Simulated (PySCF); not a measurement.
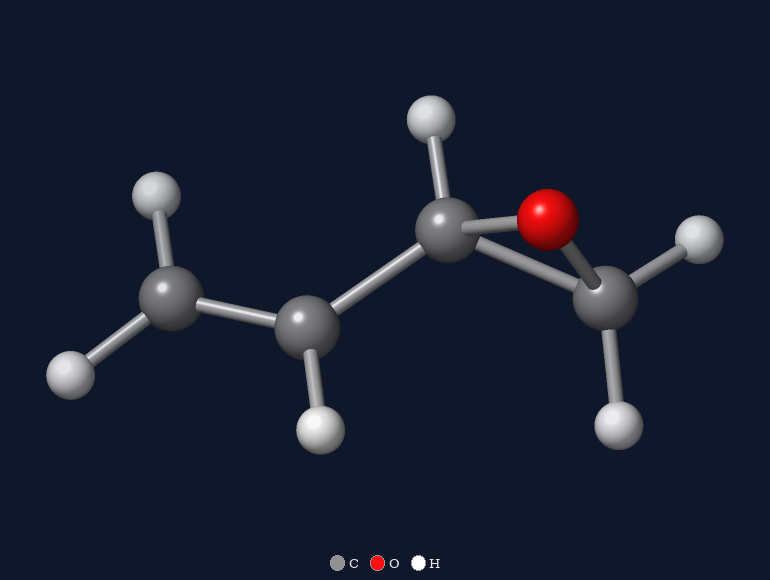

Computed geometry: PBE0-D3(BJ)/def2-SVP optimisation. No frequency run is at hand to confirm it as a minimum. Program: PySCF 2.14.0.

At this fixed geometry, give dipole (D), HOMO–LUMO gap (eV), HOMO energy (eV) at these levels: B3LYP/pcJ-1; B3LYP/pcSseg-2; CAM-B3LYP/def2-SVPD; PBE0/pcSseg-1.

| level | dipole (D) | HOMO–LUMO gap (eV) | HOMO energy (eV) |
| --- | --- | --- | --- |
| B3LYP/pcJ-1 | 1.90 | 6.85 | −7.18 |
| B3LYP/pcSseg-2 | 1.81 | 6.75 | −7.24 |
| CAM-B3LYP/def2-SVPD | 1.92 | 9.72 | −8.83 |
| PBE0/pcSseg-1 | 1.89 | 7.31 | −7.43 |

Cost: 4 timed runs behind this (inputs of 11 atoms) took 7.2 to 44 s of wall time each, on one thread (processor not recorded).
